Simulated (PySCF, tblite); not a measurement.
# C₄H₅BrO: geometry, NMR shifts and spin-spin couplings

Aim: predict the NMR shifts and spin-spin couplings of C₄H₅BrO (`COC1=C[C@H]1Br`).

The runs use tblite 0.8.0 and PySCF 2.14.0, with density-fitted response routines of our own; the level of theory stands in each step. All values are computed, except where a source is named. Atoms are numbered from 0 throughout.

## Step 1: The molecule as given

11 atoms, charge 0, multiplicity 1; geometry from: force field or distance geometry start.

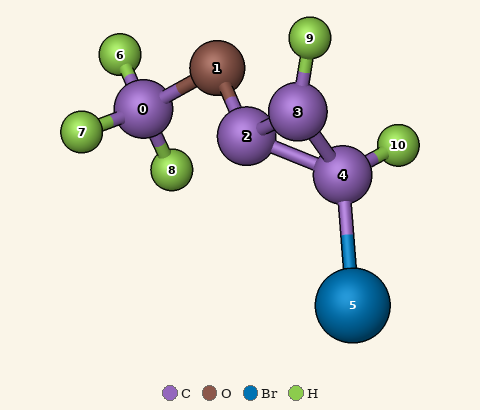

As it starts; carbon purple, oxygen brown, bromine blue, hydrogen green, atoms numbered; sticks join atoms by distance.

## Step 2: Relaxing the molecule with GFN2-xTB, one coordinate held

The job: settings as JSON, then the geometry in Å.

```
{"job": {"kind": "relax", "xc": "GFN2-xTB", "basis": "xTB"}, "charge": 0, "multiplicity": 1}
C      1.828700     0.309700    -0.400100
O      0.614600    -0.409200    -0.651700
C     -0.346100     0.070500     0.192500
C     -1.472700    -0.614900     0.399100
C     -1.618200     0.672600    -0.166200
Br    -2.263400     2.056600     0.945200
H      2.594100    -0.074700    -1.071100
H      2.166100     0.180300     0.637900
H      1.690000     1.374700    -0.617200
H     -1.623700    -1.622800     0.034800
H     -1.850300     0.727000    -1.230400
```

Command:

```sh
> OMP_NUM_THREADS=1 python probes_run.py task.json out
```

This one command runs all jobs of the session in turn.

The log of the run:

```text
step      E/eV     max force
  0    -519.59123    3.751
  1    -519.77717    3.854
  2    -519.93388    2.580
  3    -520.14036    1.677
  4    -520.26108    1.779
  5    -520.40099    2.023
  6    -520.50675    2.433
  7    -520.62861    2.733
  8    -520.70046    2.644
  9    -520.76205    2.356
 10    -520.81956    2.024
 11    -520.87702    1.728
 12    -520.93969    1.424
 13    -520.99922    1.039
 14    -521.03046    1.087
 15    -521.04672    0.696
 16    -521.06588    0.547
 17    -521.08312    0.543
 18    -521.10788    0.486
 19    -521.13615    0.450
 20    -521.15976    0.387
 21    -521.18177    0.436
 22    -521.20101    0.529
 23    -521.22140    0.695
 24    -521.24664    0.966
 25    -521.27400    0.892
 26    -521.29728    0.882
 27    -521.32612    0.720
 28    -521.33930    0.629
 29    -521.35507    0.474
 30    -521.36248    0.375
 31    -521.36614    0.403
 32    -521.36901    0.422
 33    -521.37147    0.413
 34    -521.37283    0.396
 35    -521.37375    0.400
 36    -521.37459    0.411
 37    -521.37514    0.421
 38    -521.37548    0.430
 39    -521.37582    0.443
 40    -521.37634    0.469
 41    -521.37697    0.499
 42    -521.37748    0.530
 43    -521.37778    0.542
 44    -521.37801    0.563
 45    -521.37828    0.580
 46    -521.37855    0.602
 47    -521.37867    0.612
 48    -521.37873    0.617
 49    -521.37879    0.619
 50    -521.37890    0.622
 51    -521.37908    0.625
 52    -521.37928    0.628
 53    -521.37942    0.633
 54    -521.37953    0.635
 55    -521.37962    0.638
 56    -521.37970    0.641
 57    -521.37979    0.644
 58    -521.37988    0.648
 59    -521.38002    0.653
 60    -521.38029    0.663
 61    -521.38083    0.676
 62    -521.38193    0.699
 63    -521.38317    0.694
 64    -521.38523    0.631
 65    -521.38729    0.645
 66    -521.38981    0.665
 67    -521.39197    0.612
 68    -521.39379    0.552
 69    -521.39535    0.514
 70    -521.39689    0.494
 71    -521.40060    0.499
 72    -521.40297    0.513
 73    -521.40372    0.510
 74    -521.40463    0.543
 75    -521.40534    0.527
 76    -521.40654    0.515
 77    -521.40734    0.521
 78    -521.40796    0.544
 79    -521.40834    0.561
 80    -521.40879    0.579
 81    -521.40950    0.597
 82    -521.41032    0.613
 83    -521.41063    0.618
 84    -521.41105    0.605
 85    -521.41144    0.609
 86    -521.41174    0.605
 87    -521.41198    0.606
 88    -521.41211    0.608
 89    -521.41221    0.614
 90    -521.41227    0.619
 91    -521.41230    0.621
```

Hardware: 1 thread of Arm Neoverse V2, shared host.

One coordinate is held by a constraint (a dihedral, as typed in the start), so the force along it need not vanish.

Step by step: (not every step is listed)

```csv
step,energy from step 0 (eV),largest force (eV/Å)
0,0.0000,3.7505
1,-0.1859,3.8543
2,-0.3427,2.5799
3,-0.5491,1.6766
4,-0.6698,1.7786
5,-0.8098,2.0231
6,-0.9155,2.4329
7,-1.0374,2.7330
8,-1.1092,2.6440
15,-1.4555,0.6964
22,-1.6098,0.5287
29,-1.7638,0.4737
36,-1.7834,0.4114
43,-1.7866,0.5423
50,-1.7877,0.6224
57,-1.7886,0.6437
64,-1.7940,0.6314
71,-1.8094,0.4990
78,-1.8167,0.5444
85,-1.8202,0.6087
86,-1.8205,0.6055
87,-1.8207,0.6060
88,-1.8209,0.6084
89,-1.8210,0.6143
90,-1.8210,0.6188
91,-1.8211,0.6209
```

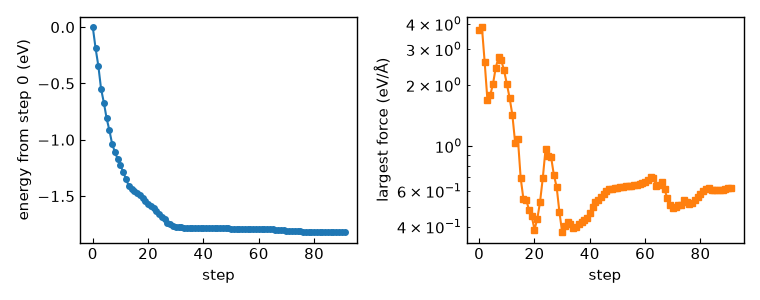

Energy and force, step by step.

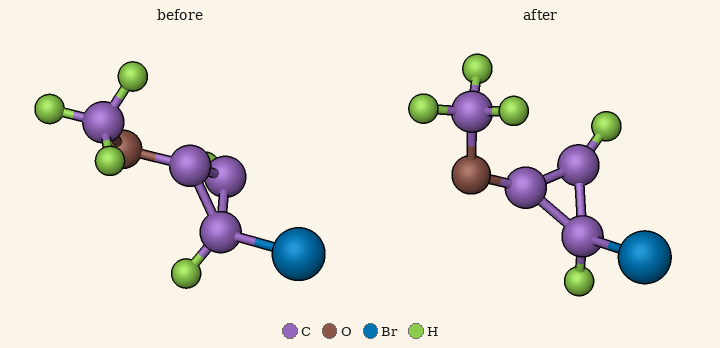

The geometry before (left) and after (right).

Distances of close pairs at the start and the end, largest changes first:

| bond | before (Å) | after (Å) | change (Å) |
| --- | --- | --- | --- |
| C4–Br5 | 1.889 | 1.986 | +0.097 |
| C3–C4 | 1.414 | 1.484 | +0.070 |
| O1–C2 | 1.366 | 1.319 | -0.047 |
| C2–C4 | 1.452 | 1.479 | +0.027 |
| C3–H9 | 1.082 | 1.061 | -0.021 |
| C2–C3 | 1.335 | 1.315 | -0.020 |
| C4–H10 | 1.091 | 1.080 | -0.011 |
| C0–O1 | 1.433 | 1.423 | -0.010 |

The next job starts from the end point, and lists it.

## Step 3: Nuclear shieldings: PBE0/pcSseg-1

The job: settings as JSON, then the geometry in Å.

```
{"job": {"kind": "nmr", "xc": "PBE0", "basis": "pcSseg-1", "pop": true}, "charge": 0, "multiplicity": 1}
C      1.838161     0.223209    -0.312008
O      0.723826     0.264973    -1.196246
C     -0.446007     0.008216    -0.644804
C     -1.146318    -0.574413     0.303290
C     -1.789178     0.571427    -0.386067
Br    -1.983292     2.293798     0.583345
H      2.712057     0.429969    -0.925514
H      1.935823    -0.759638     0.155868
H      1.736847     0.986859     0.462465
H     -1.255103    -1.258832     1.107151
H     -2.612288     0.488126    -1.080317
```

Method: GIAO PBE0/pcSseg-1 NMR shielding, non-relativistic, gas phase.

The log of the run:

```text
coarse grid: 45592 points
cycle   1  E = -2803.7929658288  dE = -2.421e-01  |g| = 7.913e-01  |ddm| = 3.096e+00
cycle   2  E = -2803.7747110588  dE =  1.825e-02  |g| = 6.477e-01  |ddm| = 8.800e-01
cycle   3  E = -2803.8274192170  dE = -5.271e-02  |g| = 2.659e-01  |ddm| = 6.781e-01
cycle   4  E = -2803.8393661117  dE = -1.195e-02  |g| = 4.501e-02  |ddm| = 2.032e-01
cycle   5  E = -2803.8395828220  dE = -2.167e-04  |g| = 2.348e-02  |ddm| = 5.036e-02
cycle   6  E = -2803.8397205513  dE = -1.377e-04  |g| = 3.537e-03  |ddm| = 2.258e-02
cycle   7  E = -2803.8397227454  dE = -2.194e-06  |g| = 1.418e-03  |ddm| = 4.754e-03
final grid: 95976 points
cycle   8  E = -2803.8397476096  dE =  6.102e-07  |g| = 2.186e-03  |ddm| = 4.531e-03
cycle   9  E = -2803.8397460114  dE =  1.598e-06  |g| = 3.409e-03  |ddm| = 5.828e-03
cycle  10  E = -2803.8397487767  dE = -2.765e-06  |g| = 2.296e-04  |ddm| = 3.385e-03
cycle  11  E = -2803.8397487899  dE = -1.320e-08  |g| = 3.660e-05  |ddm| = 2.455e-04
cycle  12  E = -2803.8397487902  dE = -2.810e-10  |g| = 1.338e-05  |ddm| = 4.757e-05
converged SCF energy = -2803.8397487902

GIAO shielding tensors (ppm)
atom      isotropic    diamagn.    paramagn.     s11        s22        s33       span
  0 C      121.711     245.346    -123.634     87.050     95.543    182.542     95.493
  1 O      255.659     393.945    -138.286    131.532    273.337    362.108    230.576
  2 C       27.123     247.179    -220.055    -98.321     74.213    105.478    203.799
  3 C       88.823     257.825    -169.002    -14.029     97.871    182.627    196.656
  4 C      136.289     251.525    -115.236     87.796    102.264    218.807    131.011
  5 Br    2034.099    3123.561   -1089.462   1284.589   1771.473   3046.237   1761.649
  6 H       27.397      27.626      -0.229     23.845     25.115     33.231      9.385
  7 H       27.501      29.478      -1.976     24.557     24.989     32.957      8.400
  8 H       27.828      28.932      -1.104     23.579     26.924     32.980      9.401
  9 H       25.695      32.259      -6.564     22.562     25.487     29.035      6.473
 10 H       27.038      29.973      -2.936     19.126     24.983     37.004     17.878
```

Run time: 16 s. Hardware: 1 thread of Arm Neoverse V2, shared host; peak memory 0.67 GiB.

The references, computed at this level on geometries of the same kind, shield at (ppm): 1H TMS 31.72, 13C TMS 186.9, 17O H2O 336.1, 79Br HBr 2622. Their shielding less the atom's gives the shift. The references are single molecules in the gas phase, so shifts against H2O, NH3, PH3, H3PO4 or CFCl3 are not on the usual liquid scales and can be off by tens of ppm. Each atom is listed at this fixed geometry, with no averaging over motion; a spectrum would average atoms that exchange fast.

```csv
atoms,environment,σ (ppm),δ (ppm)
C2,alkene carbon bearing oxygen,27.1,159.8
C3,β carbon of an enol-ether or enamine type C=C,88.8,98.1
C0,methyl carbon bonded to O,121.7,65.2
C4,three-membered-ring carbon bearing a halogen,136.3,50.6
H9,hydrogen on a β carbon of an enol-ether or enamine type C=C,25.69,6.02
H10,hydrogen on a three-membered-ring carbon bearing a halogen,27.04,4.68
H6,hydrogen on a methyl carbon bonded to O,27.40,4.32
H7,hydrogen on a methyl carbon bonded to O,27.50,4.22
H8,hydrogen on a methyl carbon bonded to O,27.83,3.89
O1,ether oxygen,255.7,80.4
Br5,bromine bonded to C,2034,588
```

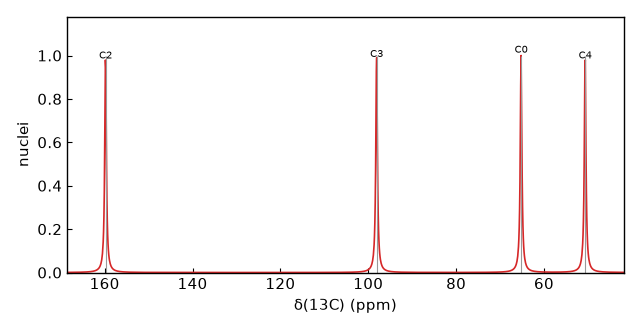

13C lines at the computed shifts, without couplings. Lines are broadened to a width of 0.44 ppm (Lorentzian).

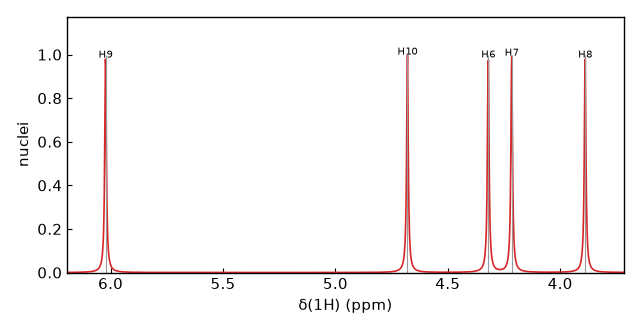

1H lines at the computed shifts, without couplings. Lines are broadened to a width of 0.01 ppm (Lorentzian).

Charges from the same density, by scheme (e):

```csv
atoms,Mulliken,IAO,Hirshfeld,ESP fit
C0,-0.03,-0.20,-0.02,-0.17
O1,-0.44,-0.30,-0.10,-0.22
C2,0.26,0.23,0.08,0.23
C3,-0.08,-0.22,-0.07,-0.24
C4,-0.14,-0.16,-0.04,-0.19
Br5,-0.20,-0.15,-0.13,-0.16
```

Hirshfeld charges:

| atom | value (e) |
| --- | --- |
| C0 | -0.02 |
| O1 | -0.10 |
| C2 | 0.08 |
| C3 | -0.07 |
| C4 | -0.04 |
| Br5 | -0.13 |
| H6 | 0.06 |
| H7 | 0.05 |
| H8 | 0.05 |
| H9 | 0.08 |
| H10 | 0.04 |

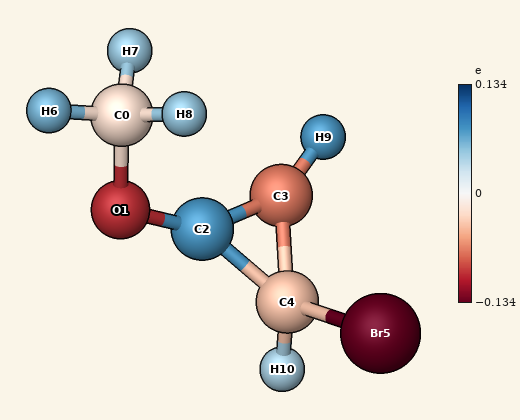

Hirshfeld charges, as colours on the atoms.

Mayer bond orders: C0–O1 0.86, O1–C2 1.13, C2–C3 1.59, C3–C4 0.88, C4–Br5 0.92, C4–C2 0.99.

Ring of atoms C2, C3, C4: NICS(0) -30.1, NICS(1) -6.5, NICS(1)zz -12.4 ppm (means of both faces).

In rings of three or four atoms NICS is ruled by the nearby σ bonds, so it says little on aromaticity.

## Step 4: Indirect couplings: B3LYP/pcSseg-1+pcJ-1

The job, as its differences from that of step 3:

```diff
@@ -1,2 +1,2 @@
-{"job": {"kind": "nmr", "xc": "PBE0", "basis": "pcSseg-1", "pop": true}, "charge": 0, "multiplicity": 1}
+{"job": {"kind": "j", "xc": "B3LYP", "basis": "pcJ-1"}, "charge": 0, "multiplicity": 1}
 C      1.838161     0.223209    -0.312008
```

With the program's defaults for keys left out, this is: B3LYP/pcJ-1 Br:pcSseg-1 indirect spin-spin coupling, non-relativistic, gas phase.

The log of the run:

```text
coarse grid: 45592 points
cycle   1  E = -2804.4170452645  dE = -2.990e-01  |g| = 8.580e-01  |ddm| = 2.902e+00
cycle   2  E = -2804.3798733264  dE =  3.717e-02  |g| = 7.823e-01  |ddm| = 9.846e-01
cycle   3  E = -2804.4562603785  dE = -7.639e-02  |g| = 3.137e-01  |ddm| = 7.799e-01
cycle   4  E = -2804.4718034618  dE = -1.554e-02  |g| = 6.202e-02  |ddm| = 2.273e-01
cycle   5  E = -2804.4722640919  dE = -4.606e-04  |g| = 3.304e-02  |ddm| = 6.728e-02
cycle   6  E = -2804.4725327981  dE = -2.687e-04  |g| = 5.054e-03  |ddm| = 3.006e-02
cycle   7  E = -2804.4725377620  dE = -4.964e-06  |g| = 1.852e-03  |ddm| = 6.814e-03
final grid: 95976 points
cycle   8  E = -2804.4725350450  dE =  1.436e-06  |g| = 3.084e-03  |ddm| = 6.142e-03
cycle   9  E = -2804.4725308498  dE =  4.195e-06  |g| = 5.203e-03  |ddm| = 8.845e-03
cycle  10  E = -2804.4725374672  dE = -6.617e-06  |g| = 3.455e-04  |ddm| = 5.221e-03
cycle  11  E = -2804.4725374976  dE = -3.033e-08  |g| = 6.701e-05  |ddm| = 3.741e-04
cycle  12  E = -2804.4725374985  dE = -8.977e-10  |g| = 2.379e-05  |ddm| = 7.314e-05
converged SCF energy = -2804.4725374985

Indirect spin-spin couplings (Hz)
  i      j    bonds     total        FC       PSO       DSO        SD
  0 C    1 O    1     24.243    25.864    -1.506    -0.115         -
  0 C    2 C    2     -5.215    -4.901    -0.301    -0.013         -
  0 C    3 C    3      4.198     4.259    -0.045    -0.016         -
  0 C    4 C    3      0.491     0.521     0.020    -0.050         -
  0 C    6 H    1    152.419   151.636     0.077     0.705         -
  0 C    7 H    1    147.586   146.735     0.097     0.754         -
  0 C    8 H    1    154.302   153.505     0.026     0.772         -
  0 C    9 H    4     -0.602    -0.620     0.132    -0.114         -
  0 C   10 H    4      1.488     1.478     0.367    -0.357         -
  1 O    2 C    1     42.438    37.065     5.535    -0.162         -
  1 O    3 C    2      8.100     5.396     2.651     0.054         -
  1 O    4 C    2     -4.295    -4.621     0.313     0.013         -
  1 O    6 H    2    -14.488   -13.802    -0.732     0.046         -
  1 O    7 H    2     -2.338    -1.748    -0.722     0.132         -
  1 O    8 H    2     -2.841    -2.192    -0.756     0.107         -
  1 O    9 H    3     -0.407    -0.816     0.184     0.225         -
  1 O   10 H    3      1.773     1.754    -0.112     0.131         -
  2 C    3 C    1     64.466    68.950    -4.772     0.288         -
  2 C    4 C    1     15.241    17.135    -2.226     0.332         -
  2 C    6 H    3     13.899    13.956     0.486    -0.543         -
  2 C    7 H    3      1.963     2.153    -0.270     0.080         -
  2 C    8 H    3      1.150     1.115    -0.065     0.101         -
  2 C    9 H    2     -0.805    -0.951     0.787    -0.641         -
  2 C   10 H    2     -1.581    -1.593     0.101    -0.089         -
  3 C    4 C    1     15.718    17.389    -1.931     0.259         -
  3 C    8 H    4      0.600     0.608    -0.031     0.024         -
  3 C    9 H    1    237.926   237.954    -0.948     0.920         -
  3 C   10 H    2     -1.415    -1.459     0.318    -0.273         -
  4 C    9 H    2     -1.418    -1.492     0.484    -0.410         -
  4 C   10 H    1    239.311   238.593    -0.646     1.363         -
  6 H    7 H    2    -11.944   -11.964     2.688    -2.668         -
  6 H    8 H    2    -11.640   -11.708     2.678    -2.609         -
  6 H    9 H    5     -0.158    -0.123     1.237    -1.272         -
  6 H   10 H    5      0.153     0.184     1.223    -1.254         -
  7 H    8 H    2     -9.860    -9.980     2.539    -2.419         -
  8 H    9 H    5     -0.246    -0.278     0.325    -0.293         -
  9 H   10 H    3     -1.486    -1.693     1.976    -1.769         -
```

Run time: 35 s. Hardware: 1 thread of Arm Neoverse V2, shared host; peak memory 0.97 GiB.

A choice of the couplings up to four bonds, sorted by the number of bonds; isotopes 13C, 1H, 17O:

```csv
pair,bonds,J (Hz),Fermi contact (Hz),dihedral (°)
C4–H10,1,239.3,238.6,–
C3–H9,1,237.9,238.0,–
C0–H8,1,154.3,153.5,–
C0–H6,1,152.4,151.6,–
C0–H7,1,147.6,146.7,–
C2–C3,1,64.5,69.0,–
O1–C2,1,42.4,37.1,–
C0–O1,1,24.2,25.9,–
C3–C4,1,15.7,17.4,–
O1–H6,2,-14.5,-13.8,–
H6–H7,2,-11.9,-12.0,–
H6–H8,2,-11.6,-11.7,–
H7–H8,2,-9.9,-10.0,–
O1–C3,2,8.1,5.4,–
C0–C2,2,-5.2,-4.9,–
O1–C4,2,-4.3,-4.6,–
O1–H8,2,-2.8,-2.2,–
O1–H7,2,-2.3,-1.7,–
C2–H6,3,13.9,14.0,179
C0–C3,3,4.2,4.3,-26
C2–H7,3,2.0,2.2,59
O1–H10,3,1.8,1.8,88
H9–H10,3,-1.5,-1.7,-78
C2–H8,3,1.1,1.1,-62
C0–H10,4,1.5,1.5,–
```

The spin-dipole term was not solved, so all couplings lack that part.

The response was solved for the nuclei of C, H alone, so couplings that need other nuclei can be missing.

Quadrupole couplings from the field gradients of the same density:

```
atom  isotope  eQq/h (MHz)     η
 Br5     79Br        504.3  0.03
  O1      17O        -11.7  0.75
```

## Step 5: Summary of results

```
                                            quantity                             value
              13C shifts against TMS (PBE0/pcSseg-1)       159.8, 98.1, 65.2, 50.6 ppm
               1H shifts against TMS (PBE0/pcSseg-1)  6.02, 4.68, 4.32, 4.22, 3.89 ppm
              17O shifts against H2O (PBE0/pcSseg-1)                          80.4 ppm
             79Br shifts against HBr (PBE0/pcSseg-1)                           588 ppm
largest coupling of the table (B3LYP/pcSseg-1+pcJ-1)          1J(C,H) C4–H10, 239.3 Hz
```

In words: Over 91 steps the energy fell by 1.821 eV; of the close pairs, C4–Br5 changed most, 1.889 to 1.986 Å. C4 stands next to heavy halogen, whose spin-orbit shielding this run leaves out, so the computed shift lies too far downfield, most of all for carbon beside Br or I. Shifts at one fixed geometry are not the observed spectrum, which averages over the motion. The geometry holds a dihedral fixed, so it need not be a minimum. At PBE0/pcSseg-1: The largest span, 1762 ppm, is at Br5, where the paramagnetic term is -1089 ppm. In the run at B3LYP/pcSseg-1+pcJ-1, the largest coupling of the table is C4–H10, 239.3 Hz, of which the Fermi-contact term gives 238.6 Hz. Spin-orbit coupling is left out, which matters for shieldings and couplings at and beside the heavy atoms.
